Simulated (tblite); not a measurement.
**C4H12O2SSi2: geometry relaxation (part 1 of 2)**

C4H12O2SSi2, computed with GFN2-xTB geometry optimisation, gas phase (tblite 0.8.0).

It belongs to a series of runs on one base structure; here: constitutional isomer.

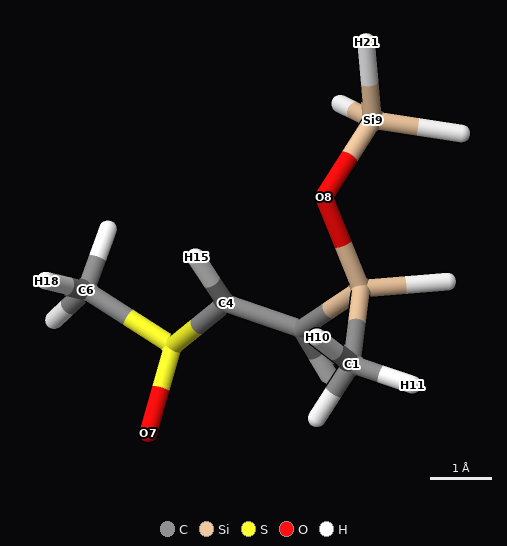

Fig. 1: The structure as given in the input (stick view, seen at a tilt; atoms are numbered from 1 in the order of the input). Bond lengths as drawn: C–C 1.33 Å, C–H 1.10 to 1.12 Å, C–S 1.77 to 1.78 Å, C–Si 1.83 to 1.89 Å, H–Si 1.46 to 1.49 Å, O–S 1.53 Å and O–Si 1.70 to 1.72 Å.

## Input file
```
{"job": {"kind": "relax", "xc": "GFN2-xTB", "basis": "xTB"}, "charge": 0, "multiplicity": 1}
C      1.939500    -2.334900     0.663600
Si     1.615500    -0.670400    -0.166400
C     -0.142400    -0.668500    -0.673700
C     -1.078800    -0.077300     0.065700
S     -2.748100    -0.134600    -0.510900
C     -3.837300     1.029500     0.274800
O     -3.298200    -1.549900    -0.328400
O      1.949700     0.564200     0.985400
Si     2.488800     1.958000     0.183700
H      2.129600    -2.189400     1.736200
H      2.775200    -2.857000     0.170100
H      1.022700    -2.966900     0.572600
H      2.516300    -0.559800    -1.306700
H     -0.432700    -1.147800    -1.624900
H     -0.841800     0.417900     1.028700
H     -4.873200     0.940100    -0.100300
H     -3.465600     2.055300     0.009200
H     -3.775600     0.903200     1.366700
H      3.416300     1.685200    -0.929600
H      1.389300     2.755400    -0.360300
H      3.242000     2.864500     1.098800
```

The first line tells a small driver script what to run in tblite; the rest is the geometry in Å.

Machine: 1 CPU thread, shared host.

Launched with:
```bash
OMP_NUM_THREADS=1 python <driver script> task.json out
```

## Log
```
step      E/eV     max force
  0    -802.92550    4.728
  1    -803.45224    2.279
  2    -803.66266    0.985
  3    -803.76218    0.744
  4    -803.82880    0.644
  5    -803.88768    0.668
  6    -803.93703    0.521
  7    -803.97605    0.490
  8    -804.00486    0.449
  9    -804.03251    0.405
 10    -804.05956    0.426
 11    -804.08263    0.414
 12    -804.10474    0.359
 13    -804.12765    0.498
 14    -804.14923    0.358
 15    -804.16739    0.250
 16    -804.17882    0.215
 17    -804.18644    0.245
 18    -804.19520    0.216
 19    -804.20344    0.191
 20    -804.21024    0.183
 21    -804.21658    0.181
 22    -804.22400    0.230
 23    -804.23342    0.228
 24    -804.24304    0.202
 25    -804.24975    0.163
 26    -804.25464    0.171
 27    -804.26131    0.236
 28    -804.27086    0.310
 29    -804.28096    0.276
 30    -804.28867    0.200
 31    -804.29398    0.158
 32    -804.29830    0.150
 33    -804.30295    0.202
 34    -804.30775    0.165
 35    -804.31194    0.123
 36    -804.31572    0.205
 37    -804.31929    0.156
 38    -804.32346    0.148
 39    -804.32883    0.125
 40    -804.33148    0.148
 41    -804.33472    0.140
 42    -804.33679    0.108
 43    -804.33847    0.102
 44    -804.33983    0.097
 45    -804.34115    0.109
 46    -804.34236    0.085
 47    -804.34324    0.061
 48    -804.34408    0.085
 49    -804.34525    0.114
 50    -804.34668    0.112
 51    -804.34809    0.083
 52    -804.34943    0.076
 53    -804.35076    0.100
 54    -804.35215    0.113
 55    -804.35335    0.077
 56    -804.35419    0.081
 57    -804.35493    0.061
 58    -804.35557    0.076
 59    -804.35629    0.057
 60    -804.35671    0.046
 61    -804.35726    0.047
 62    -804.35776    0.065
 63    -804.35825    0.070
 64    -804.35859    0.044
 65    -804.35881    0.031
 66    -804.35900    0.036
 67    -804.35924    0.046
 68    -804.35957    0.053
 69    -804.36001    0.059
 70    -804.36054    0.048
 71    -804.36112    0.057
 72    -804.36173    0.058
 73    -804.36226    0.064
 74    -804.36273    0.059
 75    -804.36304    0.031
 76    -804.36327    0.036
 77    -804.36344    0.038
 78    -804.36368    0.047
 79    -804.36413    0.060
 80    -804.36469    0.055
 81    -804.36531    0.063
 82    -804.36588    0.048
 83    -804.36644    0.049
 84    -804.36711    0.066
 85    -804.36794    0.064
 86    -804.36887    0.079
 87    -804.36886    0.156
 88    -804.37070    0.125
 89    -804.37213    0.098
 90    -804.37605    0.101
 91    -804.37888    0.089
 92    -804.38163    0.171
 93    -804.38222    0.226
 94    -804.38571    0.099
 95    -804.38728    0.078
 96    -804.39064    0.097
 97    -804.39388    0.084
 98    -804.39620    0.156
 99    -804.39789    0.127
100    -804.39930    0.080
101    -804.40032    0.084
102    -804.40145    0.126
103    -804.40272    0.109
104    -804.40398    0.082
105    -804.40508    0.056
106    -804.40617    0.070
107    -804.40745    0.083
108    -804.40852    0.137
109    -804.41099    0.112
110    -804.41482    0.088
111    -804.41713    0.161
112    -804.41900    0.129
113    -804.42090    0.098
114    -804.42519    0.183
115    -804.42715    0.125
116    -804.42958    0.126
117    -804.43349    0.152
118    -804.43631    0.136
119    -804.44218    0.197
120    -804.44863    0.129
121    -804.45105    0.364
122    -804.45687    0.168
123    -804.46163    0.296
124    -804.46663    0.348
125    -804.47191    0.198
126    -804.47805    0.181
127    -804.48294    0.372
128    -804.49201    0.210
129    -804.49659    0.154
130    -804.50275    0.252
131    -804.50724    0.196
132    -804.51121    0.135
133    -804.51372    0.118
134    -804.51531    0.104
135    -804.51680    0.105
136    -804.51822    0.084
137    -804.51952    0.110
138    -804.52039    0.119
139    -804.52115    0.056
140    -804.52155    0.049
141    -804.52173    0.037
142    -804.52185    0.026
143    -804.52200    0.028
144    -804.52223    0.045
145    -804.52253    0.039
146    -804.52282    0.038
147    -804.52304    0.050
148    -804.52320    0.040
149    -804.52336    0.037
150    -804.52354    0.027
151    -804.52374    0.038
152    -804.52393    0.044
153    -804.52417    0.058
154    -804.52451    0.076
155    -804.52500    0.083
156    -804.52566    0.070
157    -804.52642    0.061
158    -804.52721    0.059
159    -804.52798    0.053
160    -804.52874    0.074
161    -804.52950    0.071
162    -804.53019    0.072
163    -804.52974    0.161
164    -804.53122    0.050
165    -804.53166    0.049
166    -804.53274    0.098
167    -804.53323    0.044
168    -804.53363    0.035
169    -804.53413    0.044
170    -804.53433    0.035
171    -804.53469    0.033
172    -804.53500    0.027
173    -804.53515    0.024
174    -804.53524    0.020
175    -804.53532    0.022
176    -804.53541    0.020
177    -804.53551    0.019
178    -804.53559    0.021
179    -804.53565    0.020
180    -804.53573    0.023
181    -804.53583    0.031
182    -804.53601    0.034
183    -804.53628    0.039
184    -804.53665    0.058
185    -804.53716    0.067
186    -804.53783    0.063
187    -804.53849    0.085
188    -804.53931    0.061
189    -804.53990    0.042
190    -804.54029    0.041
191    -804.54043    0.038
192    -804.54061    0.027
193    -804.54070    0.025
194    -804.54078    0.027
195    -804.54088    0.024
196    -804.54098    0.031
197    -804.54108    0.025
198    -804.54116    0.029
199    -804.54124    0.030
200    -804.54131    0.029
201    -804.54136    0.015
202    -804.54139    0.016
203    -804.54143    0.015
204    -804.54146    0.016
205    -804.54151    0.014
206    -804.54156    0.015
207    -804.54162    0.017
208    -804.54169    0.022
209    -804.54177    0.022
210    -804.54185    0.021
211    -804.54194    0.022
212    -804.54203    0.019
213    -804.54211    0.024
214    -804.54219    0.021
215    -804.54226    0.026
216    -804.54231    0.021
217    -804.54238    0.018
218    -804.54243    0.021
219    -804.54248    0.019
220    -804.54252    0.018
221    -804.54257    0.021
222    -804.54261    0.017
223    -804.54265    0.019
224    -804.54269    0.031
225    -804.54276    0.027
226    -804.54284    0.034
227    -804.54295    0.023
228    -804.54306    0.027
229    -804.54316    0.023
230    -804.54324    0.020
231    -804.54331    0.021
232    -804.54339    0.023
233    -804.54351    0.027
234    -804.54365    0.026
235    -804.54380    0.028
236    -804.54395    0.025
237    -804.54412    0.032
238    -804.54437    0.039
239    -804.54475    0.057
240    -804.54516    0.058
241    -804.54556    0.044
242    -804.54591    0.036
243    -804.54614    0.043
244    -804.54632    0.061
245    -804.54656    0.052
246    -804.54695    0.053
247    -804.54711    0.051
248    -804.54743    0.041
249    -804.54778    0.046
250    -804.54811    0.049
251    -804.54846    0.090
252    -804.54865    0.070
253    -804.54921    0.041
254    -804.54960    0.043
255    -804.55022    0.049
256    -804.55083    0.108
257    -804.55155    0.091
258    -804.55231    0.069
259    -804.55247    0.124
260    -804.55327    0.080
261    -804.55377    0.067
262    -804.55472    0.054
263    -804.55521    0.108
264    -804.55593    0.054
265    -804.55636    0.050
266    -804.55691    0.051
267    -804.55734    0.041
268    -804.55775    0.077
269    -804.55811    0.044
270    -804.55863    0.052
271    -804.55884    0.084
272    -804.55921    0.041
273    -804.55943    0.032
274    -804.55977    0.023
275    -804.56001    0.027
276    -804.56017    0.025
277    -804.56025    0.025
278    -804.56030    0.016
279    -804.56033    0.012
280    -804.56036    0.011
281    -804.56038    0.013
282    -804.56040    0.010
283    -804.56043    0.009
```

## Trajectory as extended XYZ (Å, eV, eV/Å), 11 of the 284 frames kept, from step=0 to step=283
```
21
Properties=species:S:1:pos:R:3:forces:R:3 step=0 energy=-802.92550
C     1.9395   -2.3349    0.6636   -0.4660  -0.5180   0.2140
Si    1.6155   -0.6704   -0.1664    1.3360   0.1250   1.4920
C    -0.1424   -0.6685   -0.6737   -1.4810   0.5110  -0.5790
C    -1.0788   -0.0773    0.0657    0.7830   0.1500   1.5610
S    -2.7481   -0.1346   -0.5109   -1.3370  -2.8910  -3.4940
C    -3.8373    1.0295    0.2748   -0.1060   1.6740   1.5180
O    -3.2982   -1.5499   -0.3284    0.8600   2.0280   0.5060
O     1.9497    0.5642    0.9854    0.3270   0.3570  -2.5640
Si    2.4888    1.9580    0.1837    0.3010   0.2940   0.9450
H     2.1296   -2.1894    1.7362    0.1270  -0.2940  -0.4710
H     2.7752   -2.8570    0.1701   -0.4470   0.1840   0.5250
H     1.0227   -2.9669    0.5726    0.8760   0.3840   0.0900
H     2.5163   -0.5598   -1.3067   -0.0420   0.0890  -0.1790
H    -0.4327   -1.1478   -1.6249    0.0280   0.2640   0.7050
H    -0.8418    0.4179    1.0287   -0.1150  -0.2900  -0.7250
H    -4.8732    0.9401   -0.1003    0.7430  -0.2830   0.2500
H    -3.4656    2.0553    0.0092   -0.2560  -0.9210   0.2250
H    -3.7756    0.9032    1.3667   -0.3990   0.1670  -0.2910
H     3.4163    1.6852   -0.9296   -0.1710  -0.1200   0.2190
H     1.3893    2.7554   -0.3603   -0.1920  -0.2630   0.0550
H     3.2420    2.8645    1.0988   -0.3690  -0.6490  -0.0030
21
Properties=species:S:1:pos:R:3:forces:R:3 step=28 energy=-804.27086
C     1.9348   -2.3128    0.7901    0.0260   0.0610   0.0110
Si    1.6004   -0.7933   -0.2985   -0.0070  -0.0100  -0.2110
C    -0.2320   -0.6147   -0.7467    0.0470  -0.1210  -0.0190
C    -1.2227   -0.0386   -0.0926    0.0290   0.0000  -0.0030
S    -2.9165   -0.2755   -0.7408   -0.1610   0.0390  -0.0040
C    -3.7111    1.0302    0.3076    0.1290  -0.0810  -0.0990
O    -3.3469   -1.5618   -0.1827   -0.0110  -0.0470   0.0240
O     2.1824    0.5511    0.4154   -0.0560   0.0140   0.0240
Si    2.5725    2.1206    0.2126   -0.0970  -0.0100  -0.2940
H     2.1176   -2.0588    1.8272    0.0300   0.0860   0.0760
H     2.8094   -2.8345    0.4181    0.0860  -0.0320   0.0360
H     1.1153   -3.0214    0.7725   -0.1170   0.0340  -0.0750
H     2.2860   -0.9288   -1.5968    0.0090   0.0350   0.0740
H    -0.5192   -1.1309   -1.6554    0.0350  -0.0530  -0.0530
H    -1.1054    0.4965    0.8317    0.0180   0.0630   0.1200
H    -4.7714    1.0601    0.0914   -0.0650  -0.0620  -0.0290
H    -3.2509    1.9658    0.0281    0.0520   0.1920   0.0390
H    -3.5517    0.7980    1.3520    0.0110  -0.0010   0.0830
H     3.5712    2.1937   -0.8664   -0.0710   0.0080   0.1830
H     1.3523    2.8246   -0.2261    0.1540  -0.0570   0.1370
H     3.0770    2.5474    1.5135   -0.0410  -0.0580  -0.0210
21
Properties=species:S:1:pos:R:3:forces:R:3 step=57 energy=-804.35493
C     1.8997   -2.1112    0.8449   -0.0010   0.0030   0.0000
Si    1.5585   -0.8927   -0.5758    0.0250  -0.0530   0.0180
C    -0.2927   -0.8395   -0.9696    0.0080   0.0210   0.0010
C    -1.1923   -0.1651   -0.2765   -0.0120  -0.0170   0.0100
S    -2.9657   -0.3104   -0.7130    0.0330  -0.0130   0.0180
C    -3.5311    1.0628    0.3855   -0.0360   0.0420   0.0090
O    -3.4180   -1.5467   -0.0638    0.0090  -0.0170  -0.0020
O     2.0189    0.5955   -0.1201   -0.0180   0.0110   0.0070
Si    2.4734    2.0933    0.2909    0.0220  -0.0190  -0.0110
H     1.9124   -1.5999    1.8054   -0.0030  -0.0220  -0.0440
H     2.8602   -2.6062    0.7231   -0.0330   0.0380   0.0170
H     1.1385   -2.8855    0.8932    0.0270   0.0180  -0.0120
H     2.3197   -1.1860   -1.7919   -0.0130  -0.0060  -0.0180
H    -0.6537   -1.4283   -1.8043    0.0360  -0.0080   0.0110
H    -0.9383    0.4373    0.5825   -0.0300   0.0050  -0.0320
H    -4.6015    1.1655    0.2411   -0.0330   0.0250   0.0280
H    -3.0277    1.9760    0.0899    0.0200   0.0030  -0.0020
H    -3.3263    0.8122    1.4212    0.0290  -0.0110  -0.0290
H     3.6065    2.4438   -0.5656   -0.0190  -0.0190   0.0540
H     1.3299    2.9730    0.0457   -0.0190  -0.0110   0.0120
H     2.8205    2.0290    1.7114    0.0070   0.0300  -0.0340
21
Properties=species:S:1:pos:R:3:forces:R:3 step=85 energy=-804.36794
C     1.8884   -2.0110    0.8457    0.0140   0.0070  -0.0200
Si    1.5333   -0.9224   -0.6727    0.0350  -0.0350   0.0330
C    -0.3243   -0.9332   -1.0333    0.0180  -0.0140   0.0270
C    -1.1978   -0.1801   -0.3910    0.0270   0.0250  -0.0320
S    -2.9973   -0.3200   -0.6942    0.0180   0.0080   0.0110
C    -3.4156    1.0975    0.4216    0.0060  -0.0360  -0.0380
O    -3.4106   -1.5381    0.0125   -0.0080   0.0070   0.0020
O     1.9741    0.6046   -0.3352   -0.0400   0.0090   0.0060
Si    2.3768    2.0137    0.3474   -0.0030   0.0510   0.0220
H     1.6716   -1.4611    1.7592    0.0070  -0.0320  -0.0150
H     2.9321   -2.3108    0.8831   -0.0070   0.0140   0.0120
H     1.2870   -2.9155    0.8556    0.0100   0.0270  -0.0410
H     2.3064   -1.2426   -1.8726   -0.0240  -0.0590  -0.0010
H    -0.6998   -1.6323   -1.7679   -0.0130  -0.0230  -0.0150
H    -0.8940    0.5332    0.3582    0.0090   0.0230   0.0170
H    -4.4908    1.2382    0.4090   -0.0210  -0.0040   0.0080
H    -2.9161    1.9776    0.0334   -0.0210   0.0340   0.0170
H    -3.0835    0.8627    1.4269   -0.0170   0.0180   0.0150
H     3.5742    2.4621   -0.3550    0.0080   0.0190  -0.0100
H     1.2373    2.9163    0.1552    0.0300  -0.0440   0.0080
H     2.6395    1.7781    1.7683   -0.0270   0.0040  -0.0070
```

Time and hardware: the GFN2-xTB geometry optimisation behind this (21 atoms in its input) took 5.2 s (wall time) on one thread of Arm Neoverse N1, with a peak memory of 0.18 GiB. The machine was shared, so the time is rough.
